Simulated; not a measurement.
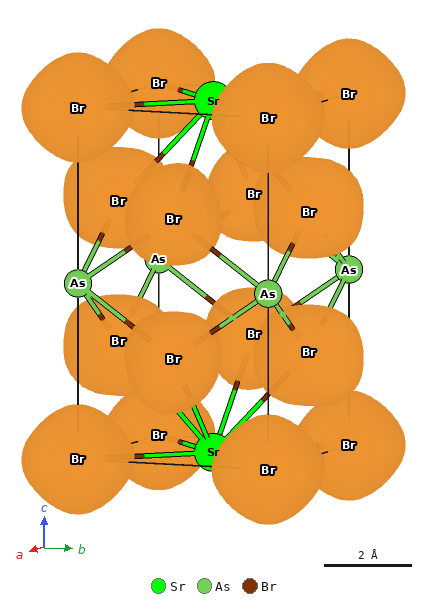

SrAsBr5. Isosurface of the ELF at 0.75 (orange), seen slightly off an axis. Core shells and regions of very low density are left out. Sticks mark near contacts.

Space group P4/mmm; a cell that goes back to a database of computed crystals (as listed there, or changed since), not necessarily the ambient phase; started from the MgPPd5-123 prototype, which need not be the ambient phase.

Computed with DFT, r2SCAN+rVV10, plane waves, PAW.

**Where are the electrons localised?**

The surface consists of five regions wrapped around Br (the valence shell of each), counted in one cell of 7 atoms. Any copies at cell faces, edges or corners count once. Along the contacts the grid gives the following. As–Br (2.90 Å): the ELF is about 0.45 at the midpoint. Sr–Br (3.38 Å): the ELF is about 0.15 at the midpoint (a largely ionic contact).

The r2SCAN+rVV10 relaxation behind this (7 atoms in its input) took 1.7 min of wall time on 4 threads of Intel Xeon at 2.5 GHz (Skylake/Cascade Lake), with a peak memory of 1.2 GiB. The host was shared, so the time is rough. The program was a development build.
